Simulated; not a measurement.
# C$_{3}$H$_{8}$BNSi: what the fields show

The calculation's input:

```
crystal:
  periodic: [false, false, false]
  atoms:
    - { symbol: C, position_ang: [-0.0892, -2.2788, -0.0269] }
    - { symbol: "N", position_ang: [1.1167, -1.7302, -0.5436] }
    - { symbol: C, position_ang: [1.3965, -0.4739, -0.6351] }
    - { symbol: B, position_ang: [2.64923, 0.1583, -1.22273] }
    - { symbol: C, position_ang: [3.63299, 1.32764, -1.59641] }
    - { symbol: Si, position_ang: [4.58314, -0.11181, -2.01932] }
    - { symbol: H, position_ang: [-0.952, -1.8558, -0.6556] }
    - { symbol: H, position_ang: [-0.2406, -1.9082, 1.0125] }
    - { symbol: H, position_ang: [-0.1246, -3.325, -0.0447] }
    - { symbol: H, position_ang: [0.61095, 0.24623, -0.35072] }
    - { symbol: H, position_ang: [4.01931, 1.89211, -0.75901] }
    - { symbol: H, position_ang: [3.24937, 1.91554, -2.50735] }
    - { symbol: H, position_ang: [5.44586, -0.74873, -0.95359] }
    - { symbol: H, position_ang: [4.40716, -0.75188, -3.35365] }
basis:
  gaussian: { orbitals: "6-31G*" }
hamiltonian:
  xc: revpbe
  dispersion: d4
relax:
  f_tol: 0.015
  max_steps: 40
output:
  orbitals: {}
```

Launched as:

```sh
dft run input.yaml --threads 2 --pin off --max-ram 3072MiB --backend cpu --events-out ev --progress --plain --runs-dir out
```

The fields are those of the relaxed geometry.

These are results of RKS revPBE-D4/6-31G*, not measurements.

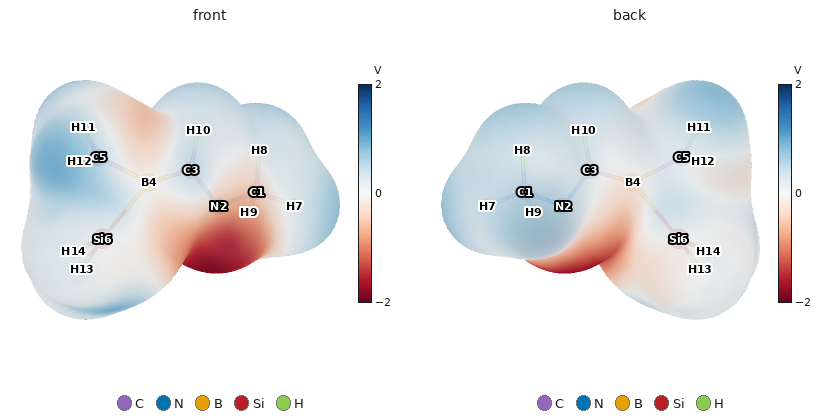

Figure 1. The electrostatic potential painted on the density surface at 0.002 e/bohr³, seen from the front and from behind; the colour scale runs from red (negative) to blue (positive).

> Describe the electrostatic potential map.

The most negative region (about −1.8 V, or −42 kcal/mol for a unit charge) lies over N2, the most positive (about +0.9 V, or +21 kcal/mol for a unit charge) over Si6 and H12. N2 is a likely acceptor of a hydrogen bond.

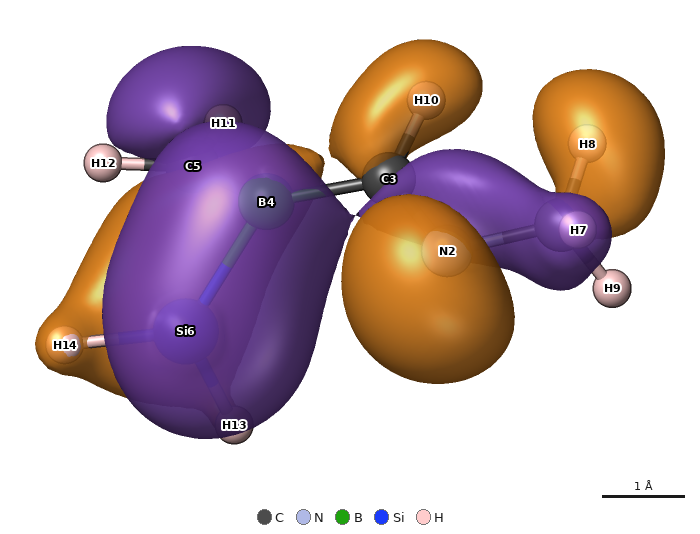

Figure 2. The HOMO−1 at ±0.06 Å⁻³ᐟ² (orange and purple are the two phases), seen at a tilt.

> Where does this orbital lie, and at what energy?

It lies mainly on N2 (about 35 %), Si6 (about 20 %), B4 (about 15 %) and C5 (about 10 %). Its energy is −5.62 eV.

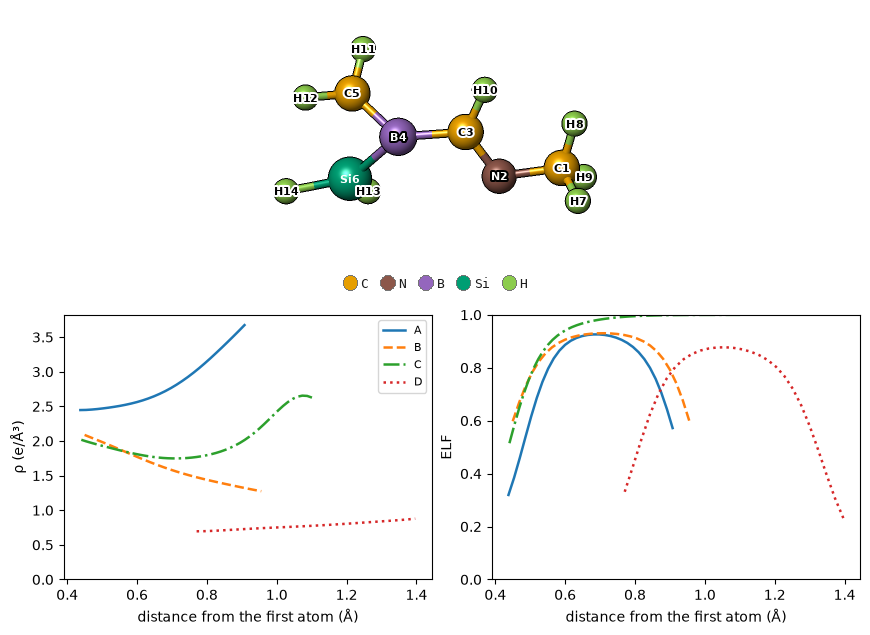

Figure 3. Total electron density and ELF along straight lines between neighbouring atoms. The curves leave out the atomic cores. The structure is drawn too.

> Which curve belongs to which contact (C–B, C–H, C–N and Si–B)? The first atom named is at distance zero.

Curve A: C–N (1.30 Å): ρ is about 2.6 e/Å³ halfway; the ELF peaks at about 0.95 between the atoms (localised, covalent bonding). Curve B: C–B (1.50 Å): ρ at the midpoint is about 1.5 e/Å³; the ELF peaks at about 0.95 between the atoms: a covalent bond. Curve C: C–H (1.10 Å): the density is about 1.9 e/Å³ at the midpoint; the ELF climbs to about 1 towards the hydrogen, as it does in any bond to H (a covalent bond by its length). Curve D: Si–B (1.93 Å): ρ is about 0.74 e/Å³ halfway; the ELF peaks at about 0.90 between the atoms (a shared electron pair).

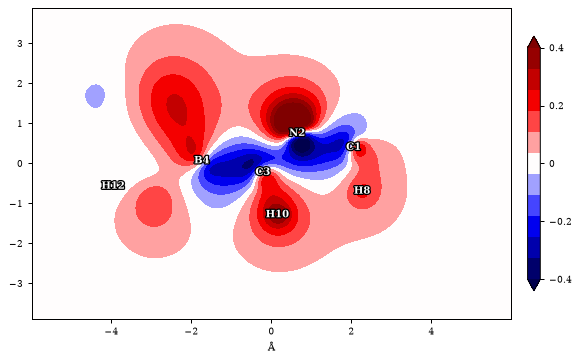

Figure 4. The HOMO on the plane of atoms B4, C3 and H10 (values in Å⁻³ᐟ²; the overall sign is arbitrary).

> What is the character of this orbital?

Its weight (Hirshfeld) is mainly on N2 (about 30 %), Si6 (about 20 %), B4 (about 10 %), C3 (about 10 %), C5 (about 10 %) and H10 (about 5 %). Its energy is −5.44 eV.

The revPBE-D4/6-31G* relaxation behind this (14 atoms in its input) took 86 s (wall time) on 2 threads of Arm Neoverse V1, with a peak memory of 0.14 GiB. The host was shared with other jobs. The program was a development build.
